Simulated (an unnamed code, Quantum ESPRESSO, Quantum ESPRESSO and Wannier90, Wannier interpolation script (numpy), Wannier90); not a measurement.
## free-standing triangular Co monolayer, spacing 3.0 A: anomalous Hall and Nernst conductivities from Wannier functions

Aim: the intrinsic anomalous Hall and Nernst conductivities of free-standing triangular Co monolayer, spacing 3.0 A, and how far they are converged.

Program: Quantum ESPRESSO and Wannier90. Level of theory: PBE, plane waves, spinors with spin–orbit coupling; Wannier interpolation. Results are calculated unless marked as measured.

## 1. The starting structure

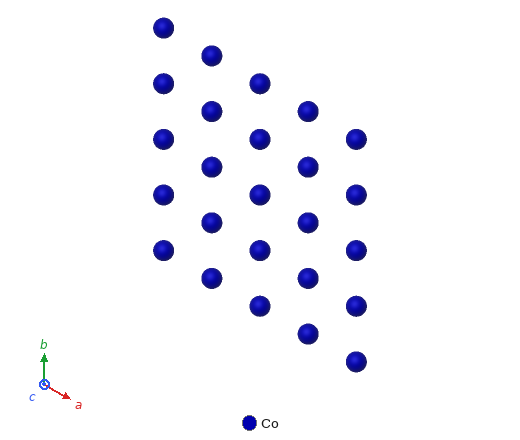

The cell as given, from above (cobalt blue). 4×4×1 cells are drawn. Some periodic images of atoms are drawn too.

The cell holds 1 atom: 1 Co. Cell: a = 3.000 Å, b = 3.000 Å, c = 14.000 Å, α = 90.0°, β = 90.0°, γ = 120.0°. model lattice. Vacuum lies along c.

As a file:

```cif
data_structure
_symmetry_space_group_name_H-M 'P 1'
_symmetry_Int_Tables_number 1
_cell_length_a 3.0000
_cell_length_b 3.0000
_cell_length_c 14.0000
_cell_angle_alpha 90.000
_cell_angle_beta 90.000
_cell_angle_gamma 120.000
_cell_volume 109.12
loop_
_atom_site_label
_atom_site_type_symbol
_atom_site_fract_x
_atom_site_fract_y
_atom_site_fract_z
_atom_site_occupancy
Co1 Co 0.00000 0.00000 0.50000 1
```

 

## 2. The state with spin–orbit coupling

Without spin–orbit coupling the anomalous Hall conductivity of a collinear magnet vanishes, so the run uses two-component states. It also sets the energy scale for the windows of the Wannier step. With the coupling on, the direction of the moments lowers the symmetry and decides which components may be finite.

Starting order: parallel moments, majority spin along (0.00, 0.00, 1.00).

Input file scf.in:

```
&control
  calculation = 'scf', prefix = 'w', outdir = './tmp', pseudo_dir = './pseudo'
/
&system
  ibrav = 0, nat = 1, ntyp = 1
  ecutwfc = 82
  occupations = 'smearing', smearing = 'fd', degauss = 0.003675
  nbnd = 29
  noncolin = .true., lspinorb = .true.
  starting_magnetization(1) = 0.176, angle1(1) = 0.0000, angle2(1) = 0.0000
/
&electrons
  conv_thr = 1e-09, mixing_beta = 0.2, mixing_mode = 'plain', electron_maxstep = 100
/
CELL_PARAMETERS angstrom
 3.00000000 0.00000000 0.00000000
 -1.50000000 2.59807600 0.00000000
 0.00000000 0.00000000 14.00000000
ATOMIC_SPECIES
 Co 1.0 Co.upf
ATOMIC_POSITIONS crystal
 Co 0.00000000 0.00000000 0.50000000
K_POINTS automatic
 10 10 1 0 0 0
```

The run is started by

```
> OMP_NUM_THREADS=1 mpirun -n 2 pw.x -nk 2 -in scf.in > scf.out
```

What it wrote:

```text
[excerpt: banner, timings and solver notes left out]
Program PWSCF v.7.5 starts
     bravais-lattice index     =            0
     lattice parameter (alat)  =       5.6692  a.u.
     unit-cell volume          =     736.3728 (a.u.)^3
     number of atoms/cell      =            1
     number of atomic types    =            1
     number of electrons       =        17.00
     number of Kohn-Sham states=           29
     kinetic-energy cutoff     =      82.0000  Ry
     charge density cutoff     =     328.0000  Ry
     scf convergence threshold =      1.0E-09
     mixing beta               =       0.2000
     number of iterations used =            8  plain     mixing
     Exchange-correlation= PBE
                           (   1   4   3   4   0   0   0)
     Noncollinear calculation with spin-orbit
     celldm(1)=   5.669178  celldm(2)=   0.000000  celldm(3)=   0.000000
     celldm(4)=   0.000000  celldm(5)=   0.000000  celldm(6)=   0.000000
     crystal axes: (cart. coord. in units of alat)
               a(1) = (   1.000000   0.000000   0.000000 )
               a(2) = (  -0.500000   0.866025   0.000000 )
               a(3) = (   0.000000   0.000000   4.666667 )
     reciprocal axes: (cart. coord. in units 2 pi/alat)
               b(1) = (  1.000000  0.577350 -0.000000 )
               b(2) = (  0.000000  1.154701  0.000000 )
               b(3) = (  0.000000 -0.000000  0.214286 )
     PseudoPot. # 1 for Co read from file:
     ./pseudo/Co.upf
     Pseudo is Norm-conserving + core correction, Zval = 17.0
     Generated using ONCVPSP code by D. R. Hamann
     atomic species   valence    mass     pseudopotential
     Co               17.00     1.00000     Co( 1.00)
     24 Sym. Ops., with inversion, found
   Cartesian axes
     site n.     atom                  positions (alat units)
         1        Co     tau(   1) = (   0.0000000   0.0000000   2.3333333  )
     number of k points=    14  Fermi-Dirac smearing, width (Ry)=  0.0037
                       cart. coord. in units 2pi/alat
        k(    1) = (   0.0000000   0.0000000   0.0000000), wk =   0.0100000
        k(    2) = (   0.0000000   0.1154701   0.0000000), wk =   0.0600000
        k(    3) = (   0.0000000   0.2309401   0.0000000), wk =   0.0600000
        k(    4) = (   0.0000000   0.3464102   0.0000000), wk =   0.0600000
        k(    5) = (   0.0000000   0.4618803   0.0000000), wk =   0.0600000
        k(    6) = (   0.0000000  -0.5773503   0.0000000), wk =   0.0300000
        k(    7) = (   0.1000000   0.1732051   0.0000000), wk =   0.0600000
        k(    8) = (   0.1000000   0.2886752   0.0000000), wk =   0.1200000
[... cut ...]
          k = 0.2000 0.3464 0.0000 (  9224 PWs)   bands (ev):
   -97.9841 -95.8661 -62.1184 -61.8492 -60.6328 -59.3284 -58.8900 -58.4369
    -4.5978  -4.5336  -4.5178  -4.1660  -4.0934  -3.4886  -2.6810  -2.6454
    -2.4923  -2.0147  -1.9169  -1.2193   2.0849   2.3521   4.6262   4.6736
     5.8819   5.9349   6.0226   6.1263   6.5058
          k = 0.2000 0.4619 0.0000 (  9235 PWs)   bands (ev):
   -97.9836 -95.8656 -62.1214 -61.8491 -60.6365 -59.3316 -58.8897 -58.4410
    -4.6469  -4.5872  -4.3316  -4.2447  -3.9959  -2.9407  -2.5333  -2.4160
    -2.0297  -1.9192  -1.1005  -0.2956   3.5699   3.6025   3.8674   4.0004
     5.8457   6.1114   6.2705   6.2803   7.3816
          k = 0.2000 0.5774 0.0000 (  9240 PWs)   bands (ev):
   -97.9834 -95.8654 -62.1225 -61.8492 -60.6378 -59.3328 -58.8896 -58.4425
    -4.6859  -4.6011  -4.2790  -4.2606  -3.9481  -2.9508  -2.5374  -2.1172
    -2.0795  -1.8944   0.7058   1.0348   1.3327   2.0245   4.8643   5.1829
     5.6025   5.9324   6.6835   6.7573   8.0929
          k = 0.3000 0.5196 0.0000 (  9252 PWs)   bands (ev):
   -97.9834 -95.8653 -62.1229 -61.8492 -60.6384 -59.3332 -58.8896 -58.4432
    -4.5323  -4.4490  -4.3703  -4.3128  -4.1494  -2.6520  -2.4455  -2.4350
    -2.2136  -1.8880   0.8019   1.3357   2.9696   3.2708   3.4344   3.6392
     5.1212   5.4481   7.6744   7.8171   8.0148
     the Fermi energy is    -2.0295 ev
!    total energy              =    -305.82729291 Ry
     estimated scf accuracy    <          5.7E-10 Ry
     smearing contrib. (-TS)   =      -0.00283548 Ry
     internal energy E=F+TS    =    -305.82445743 Ry
     The total energy is F=E-TS. E is the sum of the following terms:
     one-electron contribution =    -644.21015949 Ry
     hartree contribution      =     321.31404490 Ry
     xc contribution           =     -55.80100194 Ry
     ewald contribution        =      72.87265910 Ry
     total magnetization       =    -0.00    -0.00     2.14 Bohr mag/cell
     absolute magnetization    =     2.31 Bohr mag/cell
     convergence has been achieved in  17 iterations
     XML data file, charge density, pseudopotentials, collected wavefunctions
     Called by init_run:
     Called by electrons:
     Called by c_bands:
     Called by *egterg:
     Called by h_psi:
                                        0.00s GPU  (     442 calls)
     General routines
     Parallel routines
=------------------------------------------------------------------------------=
   JOB DONE.
=------------------------------------------------------------------------------=
=------------------------------------------------------------------------------=
   JOB DONE.
=------------------------------------------------------------------------------=
```

Run time: 1.8 min. Hardware: 2 MPI ranks of Arm Neoverse V1, shared host; 3.6 min of CPU time.

Numbers from this step:

| Item | Value |
| --- | --- |
| Fermi energy | -2.030 eV |
| magnetization | 0, 0, 2.14 μB |
| absolute magnetization | 2.31 μB |

Spin moment in the sphere by atom:

| atom | x (μB) | y (μB) | z (μB) | size |
| --- | --- | --- | --- | --- |
| Co1 | 0.00 | 0.00 | 2.20 | 2.20 |

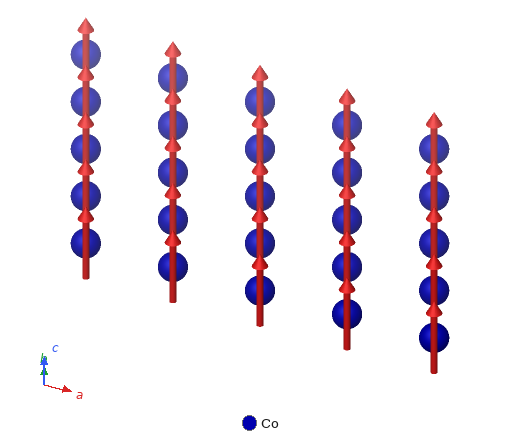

Spin moment in the sphere as arrows, the longest 2.20 μB. 4×4×1 cells are drawn. Some periodic images of atoms are drawn too.

The run ends ferromagnetic, in the typed pattern.

## 3. States along a path

A path that lies mostly off the mesh serves as the test of the interpolation.

Input file bands.in:

```
&control
  calculation = 'bands', prefix = 'w', outdir = './tmp', pseudo_dir = './pseudo', verbosity = 'low'
/
&system
  ibrav = 0, nat = 1, ntyp = 1
  ecutwfc = 82
  occupations = 'smearing', smearing = 'fd', degauss = 0.003675
  nbnd = 29
  noncolin = .true., lspinorb = .true.
  starting_magnetization(1) = 0.176, angle1(1) = 0.0000, angle2(1) = 0.0000
/
&electrons
  conv_thr = 1e-09, mixing_beta = 0.2, mixing_mode = 'plain', electron_maxstep = 100, diago_full_acc = .true.
/
CELL_PARAMETERS angstrom
 3.00000000 0.00000000 0.00000000
 -1.50000000 2.59807600 0.00000000
 0.00000000 0.00000000 14.00000000
ATOMIC_SPECIES
 Co 1.0 Co.upf
ATOMIC_POSITIONS crystal
 Co 0.00000000 0.00000000 0.50000000
K_POINTS crystal_b
4
 0.00000000 0.00000000 0.00000000 10
 0.50000002 -0.00000002 0.00000000 10
 0.33333334 0.33333330 0.00000000 10
 0.00000000 0.00000000 0.00000000 10
```

The run is started by

```
> OMP_NUM_THREADS=1 mpirun -n 2 pw.x -nk 2 -in bands.in > bands.out
```

What it wrote:

```text
[excerpt: banner, timings and solver notes left out]
[banner, memory and clock lines left out]
     bravais-lattice index     =            0
     lattice parameter (alat)  =       5.6692  a.u.
     unit-cell volume          =     736.3728 (a.u.)^3
     number of atoms/cell      =            1
     number of atomic types    =            1
     number of electrons       =        17.00
     number of Kohn-Sham states=           29
     kinetic-energy cutoff     =      82.0000  Ry
     charge density cutoff     =     328.0000  Ry
     Exchange-correlation= PBE
[...]
-2.2775  -2.1305  -1.8068  -1.6902  -0.8234  -0.7000   2.1085   2.1353
     3.2148   3.2983   3.6720   3.7148   6.7355
          k = 0.0000 0.0000 0.0000 (  9239 PWs)   bands (ev):
   -97.9855 -95.8676 -62.1065 -61.8490 -60.6182 -59.3154 -58.8907 -58.4206
    -6.2571  -6.0321  -4.4925  -4.3418  -4.1898  -4.0479  -3.9665  -2.3960
    -2.2767  -2.1373  -1.7366  -1.6594  -0.9227  -0.8569   2.0372   2.0628
     3.1361   3.2214   3.6007   3.6452   6.6571
     XML data file, pseudopotentials, collected wavefunctions
                                        0.00s GPU  (    1037 calls)
                                        0.00s GPU  (    1037 calls)
```

The job ended after 1.9 min (2 MPI ranks; 3.8 min of CPU time).

## 4. Non-self-consistent run

This interface needs every point of a uniform mesh, without symmetry, and many empty states for the outer window.

Input file nscf.in:

```
&control
  calculation = 'nscf', prefix = 'w', outdir = './tmp', pseudo_dir = './pseudo', verbosity = 'low'
/
&system
  ibrav = 0, nat = 1, ntyp = 1
  ecutwfc = 82
  occupations = 'smearing', smearing = 'fd', degauss = 0.003675
  nbnd = 89
  noncolin = .true., lspinorb = .true.
  starting_magnetization(1) = 0.176, angle1(1) = 0.0000, angle2(1) = 0.0000
  nosym = .true., noinv = .true.
/
&electrons
  conv_thr = 1e-09, mixing_beta = 0.2, mixing_mode = 'plain', electron_maxstep = 100, diago_full_acc = .true.
/
CELL_PARAMETERS angstrom
 3.00000000 0.00000000 0.00000000
 -1.50000000 2.59807600 0.00000000
 0.00000000 0.00000000 14.00000000
ATOMIC_SPECIES
 Co 1.0 Co.upf
ATOMIC_POSITIONS crystal
 Co 0.00000000 0.00000000 0.50000000
K_POINTS crystal
25
 0.0000000000 0.0000000000 0.0000000000 0.04000000
 0.0000000000 0.2000000000 0.0000000000 0.04000000
 0.0000000000 0.4000000000 0.0000000000 0.04000000
 ... (the rest of the uniform mesh)
```

The run is started by

```
> OMP_NUM_THREADS=1 mpirun -n 2 pw.x -nk 2 -in nscf.in > nscf.out
```

What it wrote:

```text
[excerpt: banner, timings and solver notes left out]
[banner, memory and clock lines left out]
     bravais-lattice index     =            0
     lattice parameter (alat)  =       5.6692  a.u.
     unit-cell volume          =     736.3728 (a.u.)^3
     number of atoms/cell      =            1
     number of atomic types    =            1
     number of electrons       =        17.00
     number of Kohn-Sham states=           89
     kinetic-energy cutoff     =      82.0000  Ry
     charge density cutoff     =     328.0000  Ry
[...]
18.3927  18.4243  18.4329  18.4392  18.4836  18.5132  18.5306  18.5347
    19.3661  19.5988  20.9820  21.1843  21.4704  21.4969  22.0440  22.0739
    23.5481  23.5577  23.6280  23.6551  23.6976  23.7369  23.9727  23.9938
    24.1563  24.2064  24.4947  24.6400  26.8405  26.9032  26.9791  27.0332
    28.0433
     the Fermi energy is    -2.0276 ev
     (compare with:    -2.0295 eV, computed in scf)
     XML data file, pseudopotentials, collected wavefunctions
                                        0.00s GPU  (     681 calls)
                                        0.00s GPU  (     681 calls)
```

It took 6.6 min on 2 MPI ranks; 13 min of CPU time.

## 5. Overlaps, projections and spin matrices

Overlaps between neighbouring points give spreads and the position operator; the spin matrices serve the spin current.

Input file pw2wan.in:

```
&inputpp
  outdir = './tmp', prefix = 'w', seedname = 'w'
  write_mmn = .true., write_amn = .true., write_spn = .true., spn_formatted = .true.
/
```

The run is started by

```
> OMP_NUM_THREADS=1 mpirun -n 2 pw2wannier90.x -in pw2wan.in > pw2wannier90.out
```

What it wrote:

```text
[excerpt: banner, timings and solver notes left out]
[banner, memory and clock lines left out]
     Reading nscf_save data
     ./tmp/w.save/
     IMPORTANT: XC functional enforced from input :
     Exchange-correlation= PBE
                           (   1   4   3   4   0   0   0)
     Any further DFT definition will be discarded
     Please, verify this is what you really want
     Reading collected, re-writing distributed wavefunctions
      Spin CASE ( non-collinear )
  Wannier mode is: standalone
  -----------------
  *** Reading nnkp
  -----------------
[...]
0.000000    0.000000    2.333333  1  1  1    1.000000
[... cut ...]
  *** Compute  A projections
  Number of local k points =       25
  AMN calculated
  ---------------
  *** Compute  M
  ---------------
  Number of local k points =       25
  MMN calculated
  ------------------
  *** Compute  Spin
  ------------------
  Number of local k points =       25
  SPIN calculated
  *** Orbital terms are not computed
  *** SHC terms are not computed
  ----------------
  *** Write bands
  ----------------
  *** Plot info is not printed
  *** Parity info is not printed
  ------------
  *** Stop pp
  ------------
     Internal routines:
     Internal routines:
```

Elapsed: 65 s, on 2 MPI ranks; 2.2 min of CPU time.

## 6. Subspace and localisation

Wannier90 first disentangles the subspace, then fixes the gauge.

Input file w.win:

```
num_wann = 18
num_bands = 81
exclude_bands = 1-8
dis_win_max = 25.59
dis_froz_max = 0.97
dis_num_iter = 200
dis_conv_tol = 1e-7
dis_mix_ratio = 0.8
num_iter = 200
conv_tol = 1e-6
conv_window = 4
num_print_cycles = 50
guiding_centres = true
spinors = true
spn_formatted = true
write_u_matrices = true
begin projections
f=0.000000,0.000000,0.500000:s;p;d
end projections
begin unit_cell_cart
ang
 3.00000000 0.00000000 0.00000000
 -1.50000000 2.59807600 0.00000000
 0.00000000 0.00000000 14.00000000
end unit_cell_cart
begin atoms_frac
Co 0.00000000 0.00000000 0.50000000
end atoms_frac
mp_grid = 5 5 1
begin kpoints
 0.0000000000 0.0000000000 0.0000000000
 0.0000000000 0.2000000000 0.0000000000
 0.0000000000 0.4000000000 0.0000000000
 ... (the rest of the uniform mesh)
end kpoints
```

The run is started by

```
> OMP_NUM_THREADS=1 mpirun -n 2 wannier90.x w > wannier90.out
```

What it wrote:

```text
[excerpt: banners, tables of k-points and intermediate centres left out]
                                    SYSTEM
                                    ------
                              Lattice Vectors (Ang)
                    a_1     3.000000   0.000000   0.000000
                    a_2    -1.500000   2.598076   0.000000
                    a_3     0.000000   0.000000  14.000000
                   Unit Cell Volume:     109.11919  (Ang^3)
                        Reciprocal-Space Vectors (Ang^-1)
                    b_1     2.094395   1.209200  -0.000000
                    b_2     0.000000   2.418399   0.000000
                    b_3     0.000000  -0.000000   0.448799
 *----------------------------------------------------------------------------*
 |   Site       Fractional Coordinate          Cartesian Coordinate (Ang)     |
 +----------------------------------------------------------------------------+
 | co   1   0.00000   0.00000   0.50000   |    0.00000   0.00000   7.00000    |
 *----------------------------------------------------------------------------*
                                ------------
                                K-POINT GRID
                                ------------
             Grid size =  5 x  5 x  1      Total points =   25
 *---------------------------------- MAIN ------------------------------------*
 |  Number of Wannier Functions               :                18             |
 |  Number of Objective Wannier Functions     :                18             |
 |  Number of input Bloch states              :                81             |
 |  Output verbosity (1=low, 5=high)          :                 1             |
[... cut ...]
 +---------------------------------------------------------------------+<-- DIS
[... further iterations ...]
             <<<      Delta < 1.000E-07  over  3 iterations     >>>
             <<< Disentanglement convergence criteria satisfied >>>
        Final Omega_I    14.36742887 (Ang^2)
 +----------------------------------------------------------------------------+
 Writing checkpoint file w.chk... done
 *------------------------------- WANNIERISE ---------------------------------*
[... further iterations ...]
 Initial State
[... further iterations ...]
    100    -0.501E-02     0.0724445170       18.6313990102       2.39  <-- CONV
    150    -0.257E-03     0.0214479235       18.5365014070       2.68  <-- CONV
    200    -0.339E-05     0.0019093947       18.5330887357       2.96  <-- CONV
 Final State
  WF centre and spread    1  (  0.003391, -0.003860, -6.192720 )     1.50713209
  WF centre and spread    2  (  0.000628,  0.003243,  6.151513 )     1.55584925
  WF centre and spread    3  ( -0.007519,  0.003797,  6.192725 )     1.50713088
  WF centre and spread    4  ( -0.000680, -0.003352, -6.151485 )     1.55588278
  WF centre and spread    5  (  0.564854,  0.048936,  6.994391 )     1.17469977
  WF centre and spread    6  (  0.595200,  0.050128, -6.999000 )     1.17302850
  WF centre and spread    7  (  0.045373, -0.562129,  6.995433 )     1.16922335
  WF centre and spread    8  ( -0.050573,  0.595130, -6.996380 )     1.17169057
  WF centre and spread    9  ( -0.051076,  0.561005, -6.995217 )     1.16826977
  WF centre and spread   10  ( -0.595001, -0.050728,  6.998912 )     1.17310714
  WF centre and spread   11  (  0.000877,  0.000003,  7.000000 )     0.48225402
  WF centre and spread   12  ( -0.000003,  0.000000, -6.999932 )     0.56683323
  WF centre and spread   13  (  0.000002,  0.000014,  6.999798 )     0.48223968
  WF centre and spread   14  ( -0.000000,  0.000027, -6.999986 )     0.56683324
  WF centre and spread   15  ( -0.558425, -0.047628, -6.994463 )     1.16510165
  WF centre and spread   16  (  0.050368, -0.594779,  6.996363 )     1.17121763
  WF centre and spread   17  (  0.002649, -0.000132, -6.999946 )     0.44681414
  WF centre and spread   18  (  0.000054,  0.000326,  6.999996 )     0.49578105
  Sum of centres and spreads (  0.000119,  0.000002,  0.000003 )    18.53308874
         Spreads (Ang^2)       Omega I      =    14.367428869
        ================       Omega D      =     0.018574220
                               Omega OD     =     4.147085647
    Final Spread (Ang^2)       Omega Total  =    18.533088736
 Writing checkpoint file w.chk... done
 *---------------------------------------------------------------------------*
 |                               PLOTTING                                    |
 *---------------------------------------------------------------------------*
 *===========================================================================*
 *===========================================================================*
 All done: wannier90 exiting
```

Numbers from this step:

- gauge-invariant spread: 14.37 Å²
- diagonal spread: 0.01857 Å²
- off-diagonal spread: 4.147 Å²
- total spread: 18.53 Å²

(Part 1 of 3 ends here.)

[Logs and program files are shortened in this print: banners, set-up blocks, solver, clock and traceback lines can be left out without a mark of their own.]

[Logs are printed without paths, hosts, clocks, repeated set-up lines and the standing remarks that a program may print on its own settings, such as how far it seeks lower states.]

[Hosts, paths, dates, database ids (printed as entryN), source tags and the programs' standing remarks are cut or masked in the printed files.]

[Where a cell is said to come from a database of computed structures, the database is the Materials Project.]

[Lattice constants of own cells that a recipe calls measured were typed without a cited source.]
